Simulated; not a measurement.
# Simulated STM of Pt(110)-(2x1)-Ce surface alloy, part 2 of 3

Wanted: filled- and empty-state images of Pt(110)-(2x1)-Ce surface alloy.

Plane-wave DFT, PBE-D3(BJ), built-in PAW (the session's first sound run).

So far, work function, upper face (eV): step 2 (relaxing the slab) 2.69.

### Step 3. Band densities for the images

This step: plane-wave DFT, PBE-D3(BJ), built-in PAW; Tersoff-Hamann images.

In the Tersoff-Hamann model the current follows the density of the states between the Fermi level and the bias, at the tip's place. That density is a faint tail, so the mesh is dense, empty bands are added and converged tightly, and narrow windows give the spectrum.

input.yaml reads:

```yaml
crystal:
  lattice:
    - [3.92, 0.0, 0.0]
    - [0.0, 5.5437171645, 0.0]
    - [0.0, 0.0, 23.9317171645]
  atoms:
    - { symbol: Pt, position: [0.0, 0.0, 0.3551771877] }
    - { symbol: Pt, position: [0.0, 0.5, 0.3551771877] }
    - { symbol: Pt, position: [0.5, 0.25, 0.4130890075] }
    - { symbol: Pt, position: [0.5, 0.75, 0.4130890075] }
    - { symbol: Pt, position: [0.0, 0.0, 0.469644585] }
    - { symbol: Pt, position: [0.0, 0.5, 0.4752910612] }
    - { symbol: Pt, position: [0.5, 0.2546917729, 0.5366767093] }
    - { symbol: Pt, position: [0.5, 0.7453082271, 0.5366767093] }
    - { symbol: Pt, position: [0.0, 0.0, 0.5840704057] }
    - { symbol: Ce, position: [0.0, 0.5, 0.6022078075] }
kpoints:
  mp_grid: { grid: [16, 12, 1] }
hamiltonian:
  xc: pbe
  dispersion: d3bj
scf:
  occupations: { method: fermi_dirac, width: 0.05 }
  convergence: { dr2_threshold: 1.0e-09 }
  n_extra_bands: 22
efield:
  axis: 3
  dipole_correction: true
  ramp_position: 0.97
  ramp_width: 0.06
output:
  band_densities:
    - { e_range: [-0.2, 0] }
    - { e_range: [-0.7, 0] }
    - { e_range: [-1.5, 0] }
    - { e_range: [0, 0.2] }
    - { e_range: [0, 0.7] }
    - { e_range: [0, 1.5] }
    - { e_range: [-2.0, -1.8] }
    - { e_range: [-1.8, -1.6] }
    - { e_range: [-1.6, -1.4] }
    - { e_range: [-1.4, -1.2] }
    - { e_range: [-1.2, -1.0] }
    - { e_range: [-1.0, -0.8] }
    - { e_range: [-0.8, -0.6] }
    - { e_range: [-0.6, -0.4] }
    - { e_range: [-0.4, -0.2] }
    - { e_range: [0.2, 0.4] }
    - { e_range: [0.4, 0.6] }
    - { e_range: [0.6, 0.8] }
    - { e_range: [0.8, 1.0] }
    - { e_range: [1.0, 1.2] }
    - { e_range: [1.2, 1.4] }
    - { e_range: [1.4, 1.6] }
    - { e_range: [1.6, 1.8] }
    - { e_range: [1.8, 2.0] }
  band_residual_tolerance: 0.0001
  dos: { projected: true, e_range: [-5, 4] }
  write_potential: true
  write_density: true
  volumetric_format: npy
```

On the command line:

```
dft run input.yaml --threads 4 --pin off --max-ram 6144MiB --backend cpu --events-out ev --progress --plain --runs-dir out
```

Numbers of over 12 decimals in the logs are rounded to 6 here.

Log:

```text
Ce: projections on atomic orbitals take those of the free atom [Kr 4d10] 4f1 5s2 5p6 5d1 6s2, of charge +0.00 (hamiltonian.pseudopotentials.projection_atoms); the dataset's partial waves leave at most 1.4e-5 of an orbital's norm unspanned inside its sphere
[...]
Crystal: 10 atoms, lattice volume = 520.069 Å³
Basis set: ecut = 420 eV, 10225 PW (Γ)
Bands: 109, of which v1, the nominal top of the filled ones, is band 87 counted from 1 (86 counted from 0)
Symmetry: 4 space group operations
[...]
k-points: 63 of 192
[...]
SCF iter   1: F=—  HF=-119286.814826 eV  |F-HF|=—  |Δ(HF+E_count)|=         —  Δρ=1.10e-2  dr2=4.24e0  ethr=1.77e-3  p=0.303 e·Å  D=1.06e-1 V/Å  ΔV_dip=-2.53 eV  dr2_dipole=1.01e0  V_vac-E_F(+/−)=2.60/5.12 eV  ⟨swp⟩=8.0  Hψ=28492  notcnv=0  defer=159
[...]
SCF iter  15: F=-119286.708709 eV  HF=-119286.708709 eV  |F-HF|=1.89e-10  |Δ(HF+E_count)|=   2.04e-9  Δρ=1.44e-7  dr2=2.87e-10  ethr=1.00e-12  p=0.330 e·Å  D=1.15e-1 V/Å  ΔV_dip=-2.74 eV  dr2_dipole=5.83e-12  V_vac-E_F(+/−)=2.70/5.45 eV  ⟨swp⟩=18.4  Hψ=23470  notcnv=0
SCF 1 converged in 15 iterations: F = -119286.708709 eV  dr2 = 2.87e-10
[...]
NSCF: frozen V_eff on 59 k-points
efield: sawtooth ramp at fractional position 0.9700 (kept from the solve that this one continues, or follows in the run), width 0.0600; the density the first Hamiltonian is built on has a dipole p = 0.330 e·Å; the dipole correction subtracts the counter field D = 1.15e-1 V/Å, which shifts the + side's vacuum level by -2.74 eV against the − side's; the planar-averaged density in the ramp window peaks in size at 2.0e-7 e/Å³
[...]
SCF converged after 15 iterations
Free energy (F): -119286.708709 eV
[...]
Internal energy: -119286.560834 eV  (E = F + TS)
E sigma→0 (E₀):  -119286.634771 eV
Entropy (-TS):   -0.147875 eV (-14.788 meV/atom)
Fermi energy:    4.145210 eV
Dipole field:    D = 0.114645 V/Å  (p = 0.329500 e·Å, saw-weighted, corrected)
Work function:   Φ+ = 2.7036 eV   Φ− = 5.4473 eV
[...]
--- Band table (eV; the first three rows and the last of 63) ---
  k-point 0: bands = [... 83 lower, 3.8680, 3.8752, 4.1518, 4.2867, 4.3936, 4.4732, 4.4888, 4.5163, ... 18 higher]
  k-point 1: bands = [... 83 lower, 3.8690, 3.9362, 4.1487, 4.2884, 4.3630, 4.4441, 4.4751, 4.4788, ... 18 higher]
  k-point 2: bands = [... 83 lower, 3.9647, 3.9807, 4.1653, 4.1845, 4.2561, 4.2980, 4.4435, 4.4624, ... 18 higher]
  k-point 62: bands = [... 83 lower, 3.3155, 3.3862, 3.8276, 4.0861, 4.1057, 4.3002, 4.4169, 4.4653, ... 18 higher]
--- Band densities, each state counted as filled ---
  window                                       electrons  max residual (eV)  cut levels
  e_range: [-0.2, 0]                            3.656250             5.1e-6           0
  e_range: [-0.7, 0]                           10.489583             5.1e-6           0
  e_range: [-1.5, 0]                           22.927083             5.1e-6           0
  e_range: [0, 0.2]                             3.364583             4.7e-5           0
  e_range: [0, 0.7]                            18.177083             4.9e-5           0
  e_range: [0, 1.5]                            21.510417             4.9e-5           0
  e_range: [-2, -1.8]                           3.395833             2.2e-6           0
  e_range: [-1.8, -1.6]                         2.895833             2.3e-6           0
  e_range: [-1.6, -1.4]                         3.822917             2.8e-6           0
  e_range: [-1.4, -1.2]                         3.031250             2.6e-6           0
  e_range: [-1.2, -1]                           2.791667             2.6e-6           0
  e_range: [-1, -0.8]                           2.802083             2.6e-6           0
  e_range: [-0.8, -0.6]                         3.395833             2.3e-6           0
  e_range: [-0.6, -0.4]                         1.916667             2.5e-6           0
  e_range: [-0.4, -0.2]                         3.208333             2.3e-6           0
  e_range: [0.2, 0.4]                           7.947917             3.5e-5           0
  e_range: [0.4, 0.6]                           5.708333             4.9e-5           0
  e_range: [0.6, 0.8]                           1.760417             3.6e-5           0
  e_range: [0.8, 1]                             0.687500             4.3e-5           0
  e_range: [1, 1.2]                             0.885417             4.4e-5           0
  e_range: [1.2, 1.4]                           0.854167             4.3e-5           0
  e_range: [1.4, 1.6]                           1.177083             4.7e-5           0
  e_range: [1.6, 1.8]                           1.385417             2.5e-5           0
  e_range: [1.8, 2]                             1.510417             6.5e-6           0
```

Wall time 4.4 min (4 threads of Arm Neoverse V2, shared host); peak memory 3.9 GiB.

Numbers from this step:

```yaml
energy_at_zero_smearing: -119286.6348 eV
work_function_upper_face: 2.704 eV
work_function_lower_face: 5.447 eV
dipole_along_the_normal: 0.3295 e·Å
decay_constant_at_minus_0p2_v: 0.8344 Å⁻¹
decay_constant_at_minus_0p7_v: 0.8312 Å⁻¹
decay_constant_at_minus_1p5_v: 0.8595 Å⁻¹
decay_constant_at_plus_0p2_v: 0.8462 Å⁻¹
decay_constant_at_plus_0p7_v: 0.8158 Å⁻¹
decay_constant_at_plus_1p5_v: 0.5872 Å⁻¹
step_between_the_vacuum_levels: -2.744 eV
```

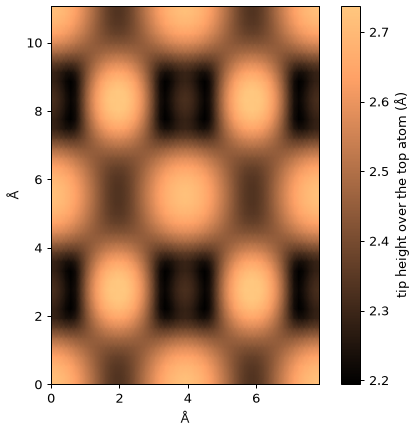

Tip height over the top atom over a1 and a2. Constant current at the density 2.672e-04 e/Å^3, sample bias +0.2 V. The cell is repeated, with its origin at the lower left corner.

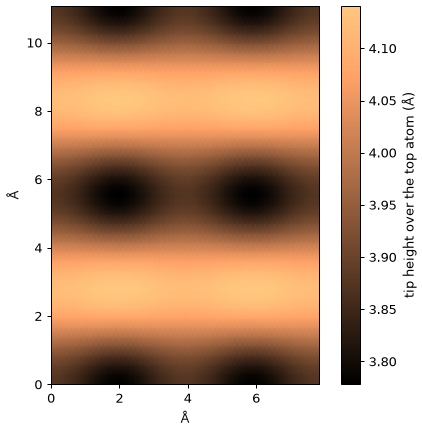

Tip height over the top atom over a1 and a2. Constant current at the density 1.871e-04 e/Å^3, sample bias +0.7 V. The cell is repeated, with its origin at the lower left corner.

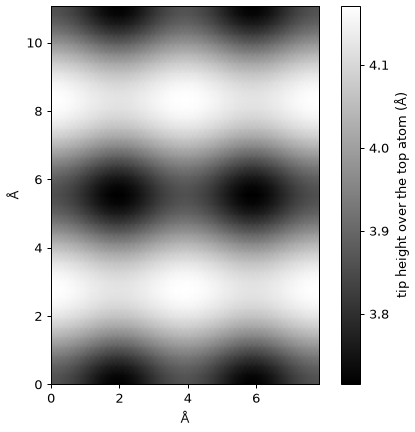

Tip height over the top atom over a1 and a2. Constant current at the density 1.354e-03 e/Å^3, sample bias +1.5 V. The cell is repeated, with its origin at the lower left corner.

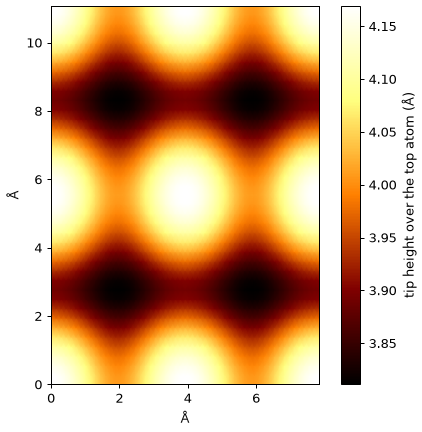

Tip height over the top atom over a1 and a2. Constant current at the density 1.076e-04 e/Å^3, sample bias -0.7 V. The cell is repeated, with its origin at the lower left corner.

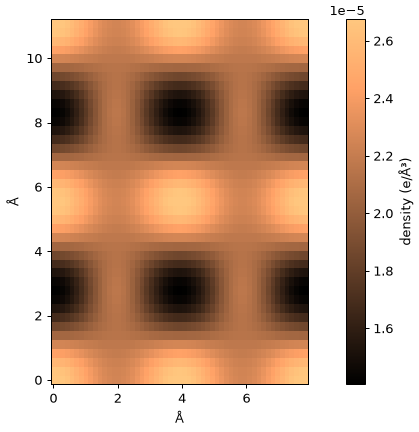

Density over a1 and a2. Constant height 4 Å over the top atom, sample bias +0.2 V. The cell is repeated, with its origin at the lower left corner.

Local density of states 4 A over the top atom against energy, zero at the Fermi level; values in e/(Å³ eV):

```csv
energy (eV),mean over the cell,over Ce (atom 10),over Pt (atom 9)
-1.90,1.8e-5,1.4e-5,2.9e-5
-1.70,2.2e-5,1.9e-5,2.9e-5
-1.50,3.0e-5,2.3e-5,3.8e-5
-1.30,3.0e-5,2.6e-5,4.0e-5
-1.10,1.9e-5,2.1e-5,2.1e-5
-0.90,4.2e-5,4.8e-5,3.9e-5
-0.70,4.0e-5,4.4e-5,4.3e-5
-0.50,2.7e-5,2.6e-5,3.1e-5
-0.30,2.0e-4,1.9e-4,2.6e-4
-0.10,2.8e-4,2.2e-4,4.1e-4
0.10,1.1e-4,7.0e-5,1.3e-4
0.30,3.8e-4,4.6e-4,2.7e-4
0.50,3.4e-4,4.8e-4,2.7e-4
0.70,2.1e-4,2.0e-4,2.0e-4
0.90,1.7e-4,1.7e-4,2.0e-4
1.10,0.00294,0.00363,0.00258
1.30,0.00209,0.00272,0.00181
1.50,0.00499,0.00815,0.00241
1.70,0.00498,0.00792,0.00238
1.90,0.00262,0.00330,0.00205
```

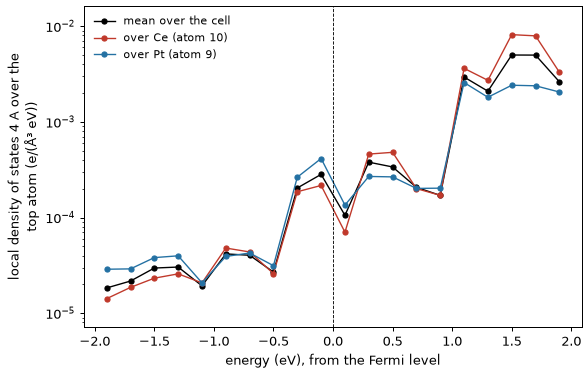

Local density of states 4 A over the top atom, plotted against energy.

States from -0.2 to 0 eV. The planar mean of the window's density by height over the top atom:

```csv
height over the top atom (Å),planar mean of the window's density (e/Å³)
1.50,0.00279
1.75,0.00194
2.00,0.00134
2.25,9.2e-4
2.50,6.3e-4
2.75,4.3e-4
3.00,2.9e-4
3.25,1.9e-4
3.50,1.3e-4
3.75,8.6e-5
4.00,5.6e-5
4.25,3.7e-5
4.50,2.4e-5
4.75,1.6e-5
5.00,1.0e-5
5.25,6.6e-6
5.50,4.2e-6
5.75,2.7e-6
6.00,1.7e-6
6.25,1.1e-6
6.50,7.0e-7
6.75,4.5e-7
7.00,2.8e-7
7.25,1.8e-7
```

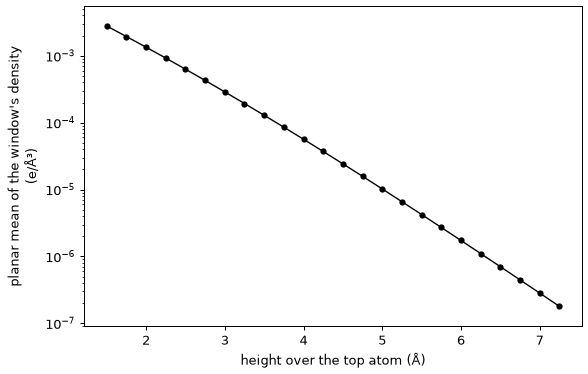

Planar mean of the window's density against height over the top atom.

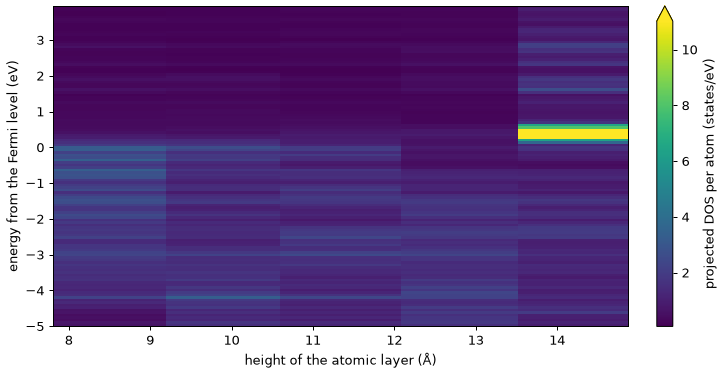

Projected DOS per atom over height of the atomic layer and energy from the Fermi level. Layers: Pt2 Pt2 Pt2 Pt2 CePt from below.

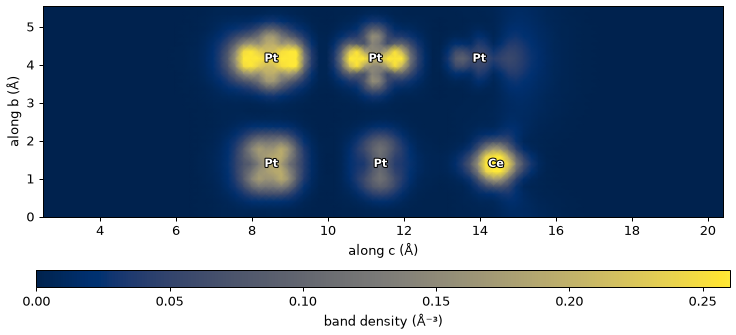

Band density in the cb plane at fractional x = 0.000, with atoms of Pt and Ce within 0.2 Å of it. The map starts off the cell's origin, so that atoms lie inside it. The far vacuum is left out of the map.

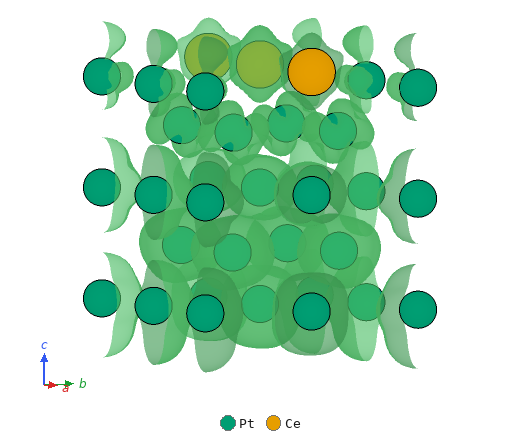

Surface of band density = 0.028 Å⁻³, which holds about 70 % of the integral of its size. 2×1×1 cells are drawn.

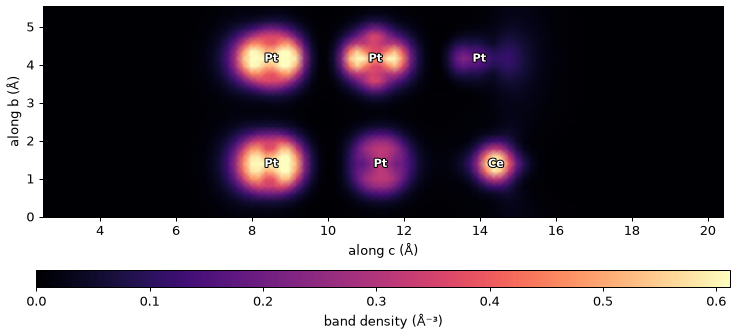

Band density in the cb plane at fractional x = 0.000, with atoms of Pt and Ce within 0.2 Å of it. The map starts off the cell's origin, so that atoms lie inside it. The far vacuum is left out of the map.

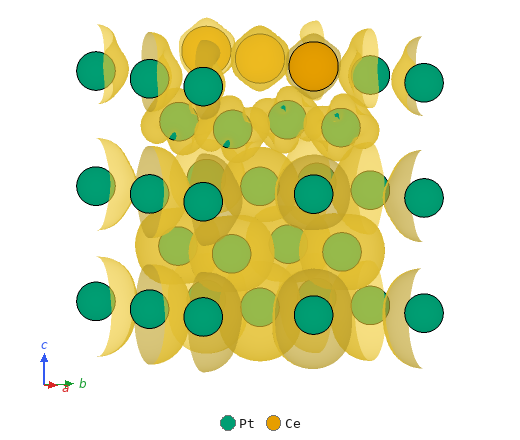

Surface of band density = 0.08 Å⁻³, which holds about 70 % of the integral of its size. 2×1×1 cells are drawn.

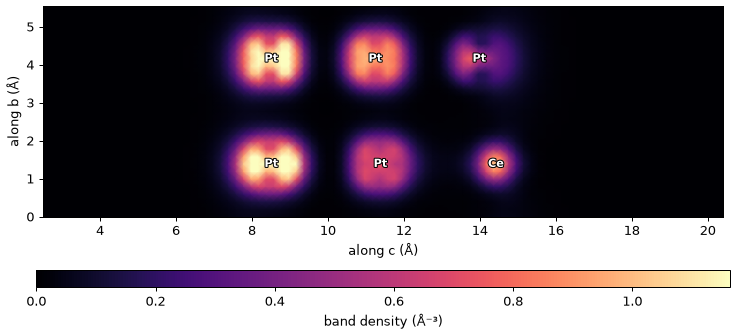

Band density in the cb plane at fractional x = 0.000, with atoms of Pt and Ce within 0.2 Å of it. The map starts off the cell's origin, so that atoms lie inside it. The far vacuum is left out of the map.

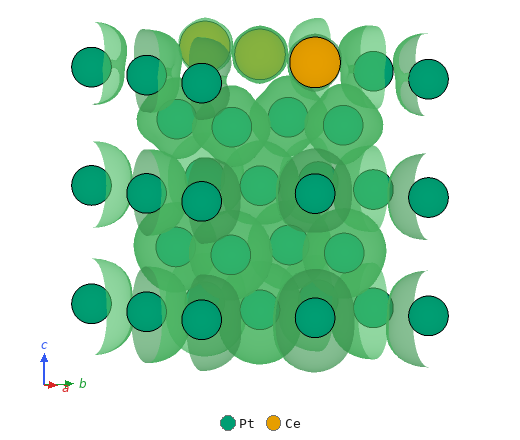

Surface of band density = 0.17 Å⁻³, which holds about 70 % of the integral of its size. 2×1×1 cells are drawn.

By hand: a state at energy E under a flat barrier decays with κ = 0.512 √(barrier in eV) Å⁻¹. For the window at +0.2 V the mean barrier is 2.70 − (+0.10) = 2.60 eV, so κ = 0.83 Å⁻¹ for states at the zone centre; the fit gives 0.85 Å⁻¹. The two agree.

Over the biases and setpoints the corrugation runs from 0.30 to 1.2 Å.

### Step 4. The same run with other settings

A run with a changed input: it repeats the earlier run that gave the images with kpoints.mp_grid.grid from [16, 12, 1] to [4, 3, 1]; its output block differs too.

input.yaml, the sections that differ from step 3:

```yaml
kpoints:
  mp_grid: { grid: [4, 3, 1] }
output:
  band_densities: [{ e_range: [-0.7, 0] }, { e_range: [0, 0.7] }]
  write_potential: true
  write_density: true
  volumetric_format: npy
# crystal, hamiltonian, scf, efield: as in step 3
```

Log:

```text
[...]
Crystal: 10 atoms, lattice volume = 520.069 Å³
Basis set: ecut = 420 eV, 10225 PW (Γ)
Bands: 109, of which v1, the nominal top of the filled ones, is band 87 counted from 1 (86 counted from 0)
Symmetry: 4 space group operations
[...]
k-points: 6 of 12
[...]
SCF iter   1: F=—  HF=-119286.992627 eV  |F-HF|=—  |Δ(HF+E_count)|=         —  Δρ=1.18e-2  dr2=4.77e0  ethr=1.77e-3  p=0.303 e·Å  D=1.06e-1 V/Å  ΔV_dip=-2.53 eV  dr2_dipole=1.20e0  V_vac-E_F(+/−)=2.57/5.10 eV  ⟨swp⟩=8.3  Hψ=2705  notcnv=0  defer=13
[...]
SCF iter  15: F=-119286.881646 eV  HF=-119286.881646 eV  |F-HF|=2.33e-10  |Δ(HF+E_count)|=   1.37e-9  Δρ=2.68e-7  dr2=7.76e-10  ethr=1.00e-12  p=0.325 e·Å  D=1.13e-1 V/Å  ΔV_dip=-2.70 eV  dr2_dipole=1.29e-11  V_vac-E_F(+/−)=2.70/5.40 eV  ⟨swp⟩=12.8  Hψ=2210  notcnv=0
SCF 1 converged in 15 iterations: F = -119286.881646 eV  dr2 = 7.76e-10
[...]
SCF converged after 15 iterations
Free energy (F): -119286.881646 eV
[...]
Internal energy: -119286.762823 eV  (E = F + TS)
E sigma→0 (E₀):  -119286.822234 eV
Entropy (-TS):   -0.118824 eV (-11.882 meV/atom)
Fermi energy:    4.175531 eV
Dipole field:    D = 0.112921 V/Å  (p = 0.324545 e·Å, saw-weighted, corrected)
Work function:   Φ+ = 2.6990 eV   Φ− = 5.4014 eV
[...]
--- Band table (eV; the first three rows and the last of 6) ---
  k-point 0: bands = [... 83 lower, 3.8812, 3.8855, 4.1592, 4.2981, 4.3963, 4.4947, 4.4957, 4.5227, ... 18 higher]
  k-point 1: bands = [... 83 lower, 3.6803, 3.8088, 3.8728, 4.0462, 4.0756, 4.3202, 4.3507, 4.4703, ... 18 higher]
  k-point 2: bands = [... 83 lower, 3.8929, 4.0987, 4.1975, 4.2303, 4.3136, 4.3511, 4.4566, 4.4994, ... 18 higher]
  k-point 5: bands = [... 83 lower, 3.3919, 3.4942, 3.8143, 3.9118, 4.2115, 4.3415, 4.4320, 4.4925, ... 18 higher]
--- Band densities, each state counted as filled ---
  window                                       electrons  max residual (eV)  cut levels
  e_range: [-0.7, 0]                            9.000000             3.1e-6           0
  e_range: [0, 0.7]                            18.833333             2.6e-4           0
```

Elapsed: 13 s, on 4 threads; peak memory 1.4 GiB; 50 s of CPU time.

```csv
quantity,this run,earlier run,difference
"work function, upper face (eV)",2.699,2.704,-0.0046
"work function, lower face (eV)",5.401,5.447,-0.046
dipole along the normal (e·Å),0.3245,0.3295,-0.0050
decay constant at -0.7 V (Å⁻¹),0.8298,0.8312,-0.0014
"corrugation at -0.7 V, setpoint from 2.5 Å (Å)",1.067,1.125,-0.058
decay constant at +0.7 V (Å⁻¹),0.8186,0.8158,0.0027
"corrugation at +0.7 V, setpoint from 2.5 Å (Å)",1.090,0.9969,0.093
```

What moves beyond 0.01 in its unit (for the dipole 0.5 % and 5e-5 e·Å, for corrugations under 0.1 Å a tenth of their size): corrugation at +0.7 V, setpoint from 2.5 Å (+0.0928 Å), corrugation at -0.7 V, setpoint from 2.5 Å (-0.058 Å), work function, lower face (-0.0459 eV) and dipole along the normal (-0.00495 e·Å).

The change shows in the results, which are not taken further.

[end of part 2 of 3]

[Logs are printed without paths, hosts, clocks, repeated set-up lines and the standing remarks that a program may print on its own settings, such as how far it seeks lower states.]

[Hosts, paths, dates, database ids (printed as entryN), source tags and the programs' standing remarks are cut or masked in the printed files.]
